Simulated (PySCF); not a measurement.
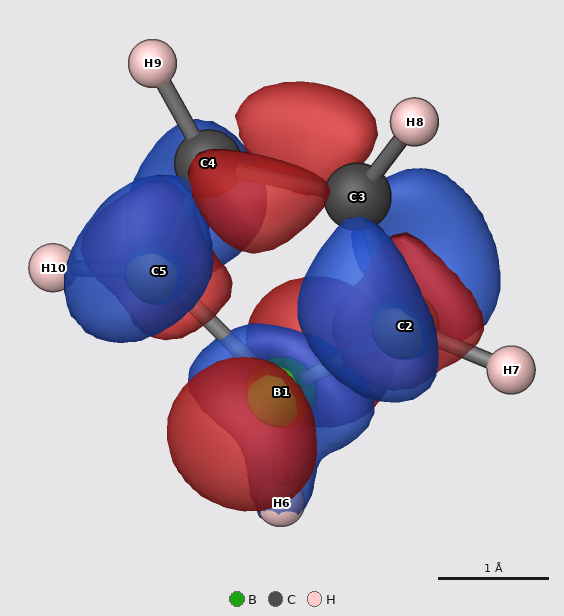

C$_{4}$H$_{5}$B, SMILES `B1C=CC=C1`. Dual descriptor f⁺ − f⁻ at ±0.03 e/Å³ (red positive, blue negative).

Method: M06-2X/def2-SVP; geometry: GFN2-xTB; program: PySCF. No frequency check shows the geometry to be a minimum.

Input

```python
import numpy as np
from pyscf import gto, scf, dft
from pyscf.scf import atom_ks, atom_hf
from scipy.linalg import block_diag

def solve(mol, dm0=None, hcore=None):
    mf = (dft.UKS if mol.spin else dft.RKS)(mol, xc='m062x')
    mf.grids.level = 3
    mf = mf.density_fit(auxbasis='def2-universal-jkfit')
    mf.conv_tol, mf.max_cycle = 1e-8, 80
    if hcore is not None:
        mf.get_hcore = lambda *args: hcore
    mf.kernel(dm0)
    if not mf.converged:
        mf = mf.newton().run(mf.mo_coeff, mf.mo_occ, max_cycle=30)
    assert mf.converged, 'SCF not converged'
    return mf

mol = gto.M(atom='''
B      0.00333     1.33151     0.00000
C     -1.22878     0.34843     0.00000
C     -0.74571    -0.89763     0.00000
C      0.74181    -0.90055     0.00000
C      1.22977     0.34359     0.00000
H      0.00639     2.49649     0.00000
H     -2.28465     0.56613     0.00000
H     -1.31012    -1.81760     0.00000
H      1.30261    -1.82273     0.00000
H      2.28649     0.55714     0.00000
''', basis='def2-svp', charge=0, spin=0, verbose=4)
mf = solve(mol)
out = dict(e0=mf.e_tot, dm0=mf.make_rdm1(), c=mf.mo_coeff, occ=mf.mo_occ, eps=mf.mo_energy)
for name, dq, spin in [('cation', 1, 1), ('anion', -1, 1)]:
    ion = mol.copy().set(charge=mol.charge + dq, spin=spin).build()
    mi = solve(ion)
    if spin and dq > 0 and mol.nao < 130:
        c, _, stable, _ = mi.stability(return_status=True)
        if not stable:
            mi = solve(ion, mi.make_rdm1(c, mi.mo_occ))
    print(name, 'vertical energy change / eV', (mi.e_tot - mf.e_tot) * 27.211386)
    out.update({'e_' + name: mi.e_tot, 'dm_' + name: mi.make_rdm1(), 's2_' + name: mi.spin_square()[0], 'eps_' + name: mi.mo_energy, 'occ_' + name: mi.mo_occ})
# spherically averaged free atoms, for the promolecule
atm = atom_ks.get_atm_nrks(mol, xc='m062x')
pro = block_diag(*[(atm[a[0]][2] * atm[a[0]][3]) @ atm[a[0]][2].T for a in mol._atom])
np.savez('result.npz', pro=pro, **out)
```

Run with:

```sh
OMP_NUM_THREADS=1 python input.py
```

The run took 3.5 min on 1 thread of Intel(R) Xeon(R) Platinum 8375C CPU @ 2.90GHz (Ice Lake) (shared host), peak memory 0.66 GiB.

Partitions, critical points and surface values were worked out afterwards from this run's density.

### Which atoms come out as electrophilic, and which as nucleophilic?

Electrophilic (positive): B1 (+0.19). Nucleophilic (negative): C2 and C5 (−0.09). f⁻ (Hirshfeld-condensed) is largest on C2 and C5 (0.18 each) and C3 and C4 (0.12 each); the vertical ionisation energy is 8.87 eV. f⁺ (Hirshfeld-condensed) is largest on B1 (0.27); the vertical electron affinity is 0.84 eV (the stability of the anion's solution wasn't checked; the anion's highest orbital has positive energy, so this value and f⁺ depend on the basis).
